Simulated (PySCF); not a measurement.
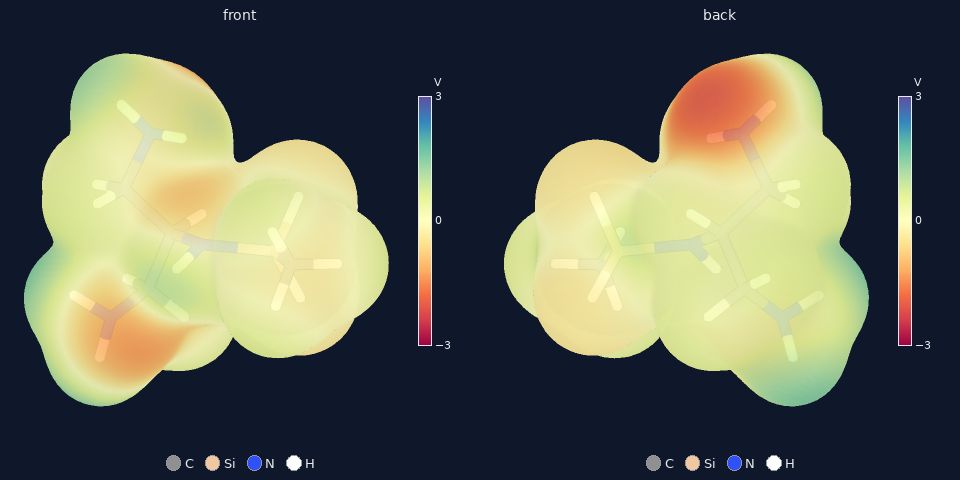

The picture shows: C4H15N3Si. The molecular electrostatic potential painted on the density surface at 0.002 e/bohr³, seen from the front and from behind; red is negative and blue positive.

Geometry: GFN2-xTB.

All numbers below come from PySCF, PBE0/pcSseg-1, SCF density, gas phase, non-relativistic.

Input file:

```
{"job": {"kind": "nmr", "xc": "PBE0", "basis": "pcSseg-1"}, "charge": 0, "multiplicity": 1}
C      3.313415    -0.407098     0.471415
Si     1.882892    -0.460063    -0.767826
N      0.478947    -0.014562     0.110861
C     -0.830960     0.086749    -0.484772
C     -1.645651    -1.193808    -0.244707
N     -1.750740    -1.470535     1.181076
C     -1.539636     1.338040     0.055338
N     -0.895073     2.515373    -0.500523
H      4.256701    -0.549004    -0.044429
H      3.230389    -1.188041     1.221101
H      3.362017     0.545811     0.988938
H      2.042150     0.554282    -1.818170
H      1.855129    -1.788856    -1.412461
H      0.390632    -0.318467     1.071500
H     -0.706071     0.220420    -1.562636
H     -2.622224    -1.098184    -0.746962
H     -1.106044    -2.027721    -0.701553
H     -2.173932    -2.379443     1.331366
H     -2.343238    -0.779583     1.629094
H     -2.586531     1.344466    -0.265483
H     -1.512645     1.310668     1.157942
H      0.107437     2.433118    -0.361253
H     -1.211716     3.353421    -0.024840
```

Run with:

```sh
OMP_NUM_THREADS=1 python probes_run.py task.json out
```

Question: Describe the electrostatic potential map.

Answer: The most negative region (about −2.0 V) lies over N8, the most positive (about +1.5 V) over H18 and H19. N8 is a likely acceptor of a hydrogen bond.

Question: How polar is the molecule by this calculation?

Answer: Its dipole moment is 2.41 D.

The PBE0/pcSseg-1 NMR shielding run behind this (23 atoms in its input) took 95 s on one thread of Arm Neoverse N1, with a peak memory of 1 GiB. The host was shared with other jobs.
